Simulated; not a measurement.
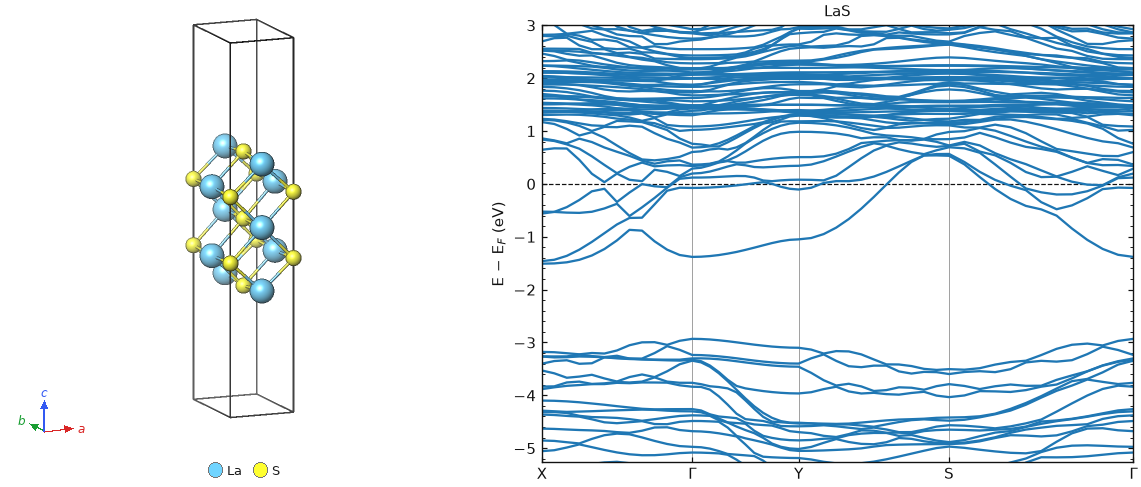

Band structure, beside the structure. Energies are counted from the Fermi level.

This input was run:

```
crystal:
  lattice:
    - [4.163803745, 0.0, 0.0]
    - [0.0, 5.8885077272, 0.0]
    - [0.0, 0.0, 23.3276074899]
  atoms:
    - { symbol: La, position: [0.5, 0.0, 0.3306304159] }
    - { symbol: S, position: [0.5, 0.5, 0.3207769168] }
    - { symbol: La, position: [0.0, 0.5, 0.4078340644] }
    - { symbol: S, position: [0.0, 0.0, 0.4115028422] }
    - { symbol: La, position: [0.5, 0.0, 0.4999999575] }
    - { symbol: S, position: [0.5, 0.5, 0.5000000067] }
    - { symbol: La, position: [0.0, 0.5, 0.5921659348] }
    - { symbol: S, position: [0.0, 0.0, 0.5884971575] }
    - { symbol: La, position: [0.5, 0.0, 0.6693695878] }
    - { symbol: S, position: [0.5, 0.5, 0.6792231164] }
basis:
  ecutwfc: 500
kpoints:
  mp_grid: { grid: [8, 6, 1] }
  band_path:
    path: [[0.5, 0, 0], [0, 0, 0], [0, 0.5, 0], [0.5, 0.5, 0], [0, 0, 0]]
    npoints: 12
hamiltonian:
  xc: r2scan
scf:
  occupations: { method: gaussian, width: 0.1 }
  n_extra_bands: 51
output:
  forces: true
  eigenvalues: true
  hubbard: { sites: [{ species: La, l: f }] }
  populations: true
  fatbands: true
  write_density: true
  write_potential: true
  elf: true
  volumetric_format: npy
efield:
  axis: 3
  dipole_correction: true
  ramp_width: 0.04
```

Launched with:
```bash
dft run input.yaml --threads 2 --pin off --max-ram 5632MiB --backend cpu --events-out ev --progress --plain --runs-dir out
```

Question: Is there a gap at the Fermi level?

Answer: A metal: 4 bands cross the Fermi level along this path.

Question: Are there flat bands near the Fermi level?

Answer: 8 bands within 1.5 eV of the Fermi level are narrower than 0.3 eV along the path; they lie between 1.1 and 1.5 eV and signal localised states.

Timing: the r2SCAN single point behind this (10 atoms in its input) took 3.6 min (wall time) on 2 threads of Intel Xeon 6975P-C (Granite Rapids), with a peak memory of 3.2 GiB. The host was shared with other jobs. The program was a development build.
